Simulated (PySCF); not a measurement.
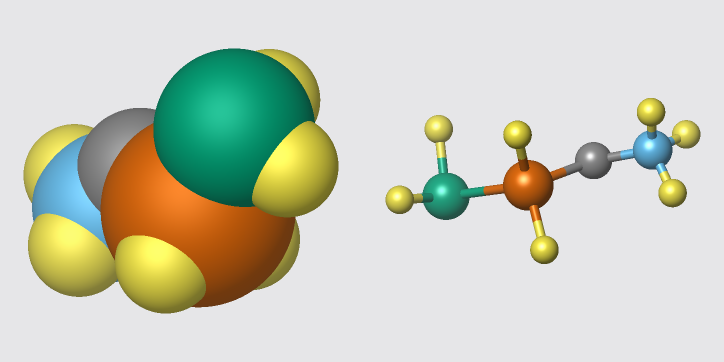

Two views of one molecule. Colours: carbon blue, oxygen grey, germanium orange, phosphorus teal, hydrogen yellow.

The geometry was computed by an optimisation with PBE0-D3(BJ)/def2-SVP. No frequency run is at hand to confirm it as a minimum.

Question: Count the atoms of each element.

Answer: CH₇GeOP, 11 atoms: 1 carbon, 7 hydrogen, 1 germanium, 1 oxygen and 1 phosphorus.

Question: Write the SMILES.

Answer: C[O][GeH2][PH2]

Question: Count the bonded pairs by element.

Answer: 3 C–H, 2 Ge–H, 2 P–H, 1 C–O, 1 Ge–O, 1 Ge–P.

Question: What is the point group of this geometry?

Answer: C1.

Timing: the PBE0-D3(BJ)/def2-SVP geometry optimisation behind this (11 atoms in its input) took 20 s (wall time) on one thread (processor not recorded).
